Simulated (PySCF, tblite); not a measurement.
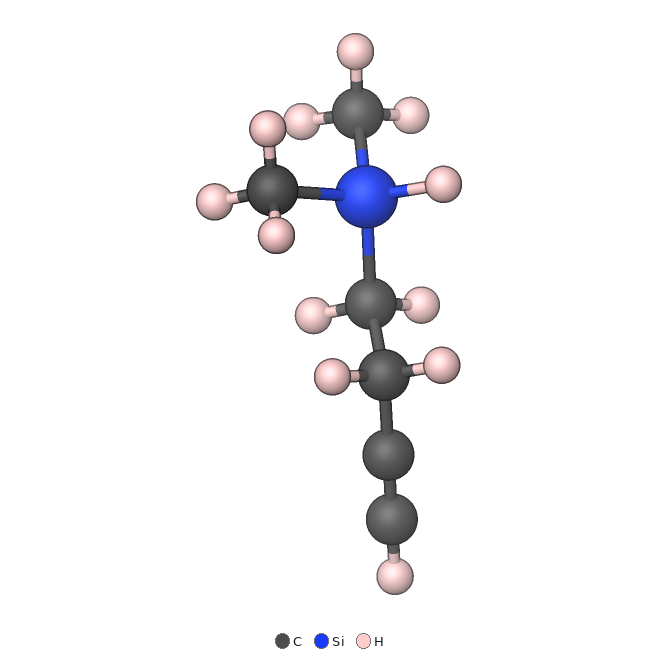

The geometry was computed by an optimisation with GFN2-xTB. A GFN2-xTB frequency run at this geometry shows a minimum.

Identify the structure.

The molecule is C₆H₁₂Si. Its SMILES string is `C#CCC[SiH](C)C`. It has no ring. Among its groups: alkyne, Si–H bond. This geometry has C1 symmetry. Coordination: 2 C linear; 4 C tetrahedral; 1 Si tetrahedral.

The parts below concern this one geometry. Atoms keep their numbers from picture to picture.

**Dipole moment**

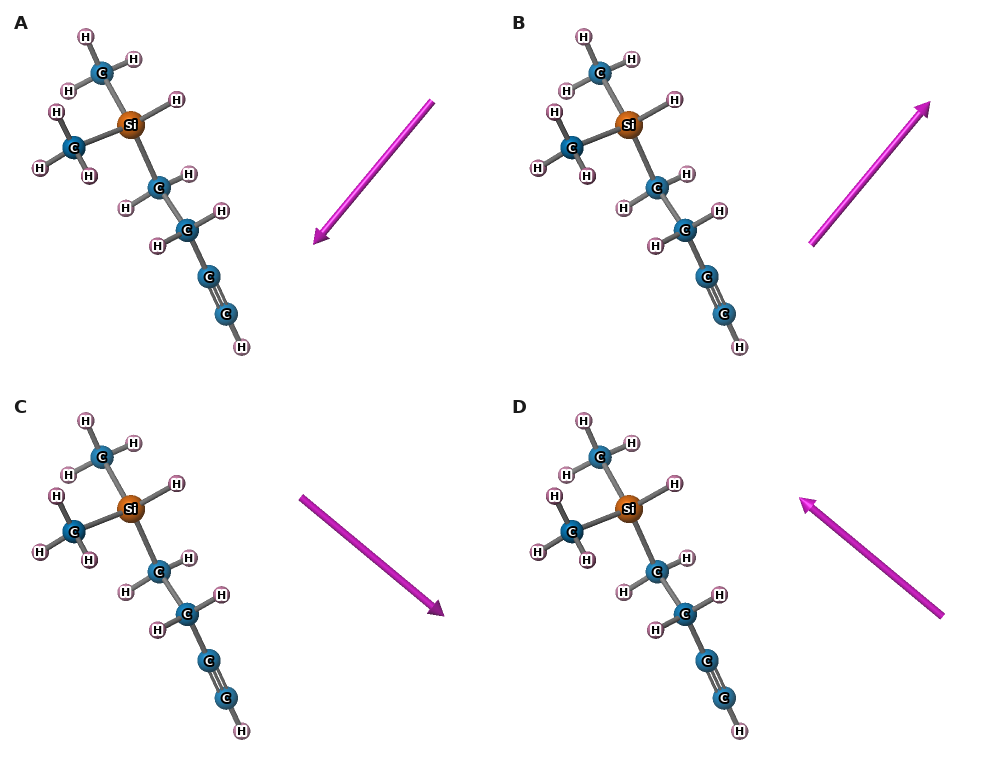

The same molecule four times, each with an arrow. A GFN2-xTB frequency run at this geometry shows a minimum. Method: PBE0/pcSseg-1, gas phase (PySCF 2.14.0).

Question: Which arrow points along the dipole moment, from the negative to the positive end?

Answer: D. The dipole moment is 0.99 D.

**NMR shielding**

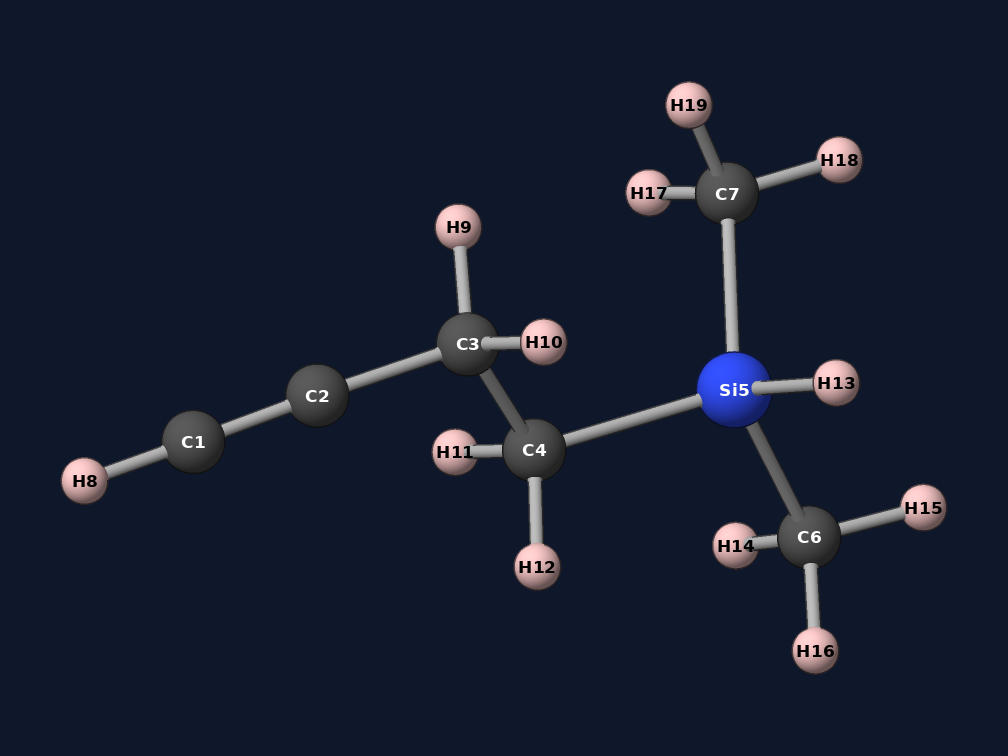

The questions are on isotropic NMR shieldings of the H atoms. A GFN2-xTB frequency run at this geometry shows a minimum. Properties computed with GIAO PBE0/pcSseg-1 NMR shielding, non-relativistic, gas phase (PySCF 2.14.0).

Question: Which H atom is the most shielded (lowest chemical shift)?

Answer: H17 (31.81 ppm).

Question: Which H atom is the least shielded (highest chemical shift)?

Answer: H13 (27.43 ppm).

Question: How wide is the range of H shifts?

Answer: 4.38 ppm.

Give the isotropic NMR shieldings of the H atoms atom by atom.

| atom | σ (ppm) |
| --- | --- |
| H8 | 30.30 |
| H9 | 29.55 |
| H10 | 29.56 |
| H11 | 30.81 |
| H12 | 30.69 |
| H13 | 27.43 |
| H14 | 31.67 |
| H15 | 31.63 |
| H16 | 31.60 |
| H17 | 31.81 |
| H18 | 31.63 |
| H19 | 31.55 |

**Excitation**

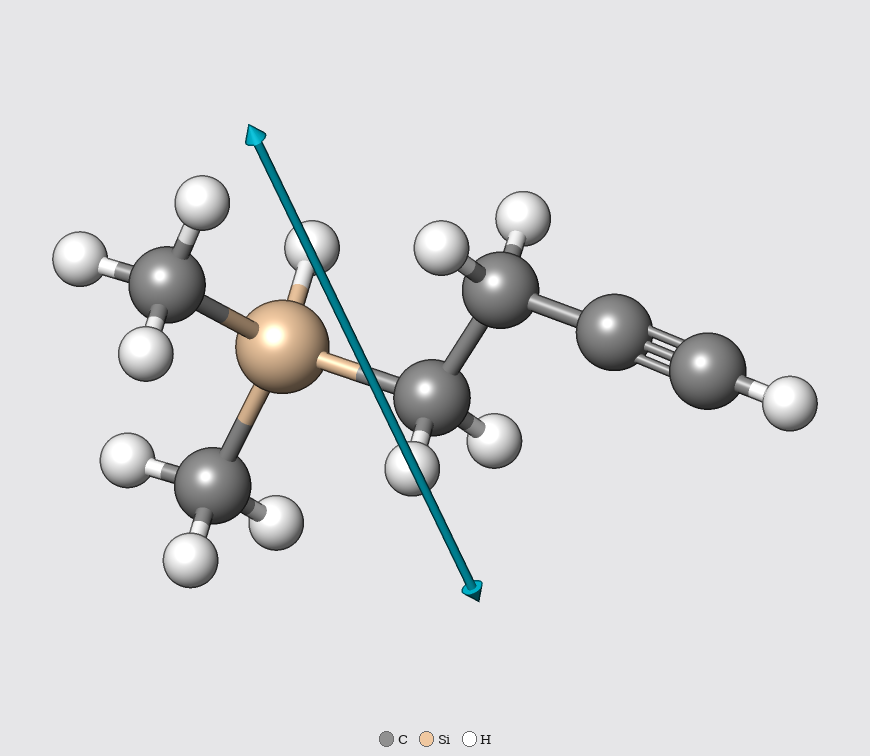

The double arrow shows the direction of the transition dipole to excited singlet state 7 (its length means nothing). A GFN2-xTB frequency run at this geometry shows a minimum. Method: TDDFT CAM-B3LYP/def2-SVPD, vertical, gas phase, core orbitals frozen in the response (PySCF 2.14.0).

Question: Give its energy, strength and character.

Answer: 8.25 eV (150 nm), oscillator strength 0.081, of mixed character, with the largest part HOMO−2 → LUMO (weight 0.33); transition dipole 1.61 D.

The geometry is semi-empirical. Around Si such bond lengths and angles can be off by a tenth of an ångström or more and by several degrees, and values that hang on the shape move with them.

Wall time of the runs with 19 atoms in the input: PBE0/pcSseg-1 NMR shielding in PySCF, 66 s; TDDFT CAM-B3LYP/def2-SVPD in PySCF, 1.8 min. They ran on one thread of Arm Neoverse N1. The times give a sense of scale, and aren't a controlled comparison. The hosts were shared with other jobs, which can slow a run.
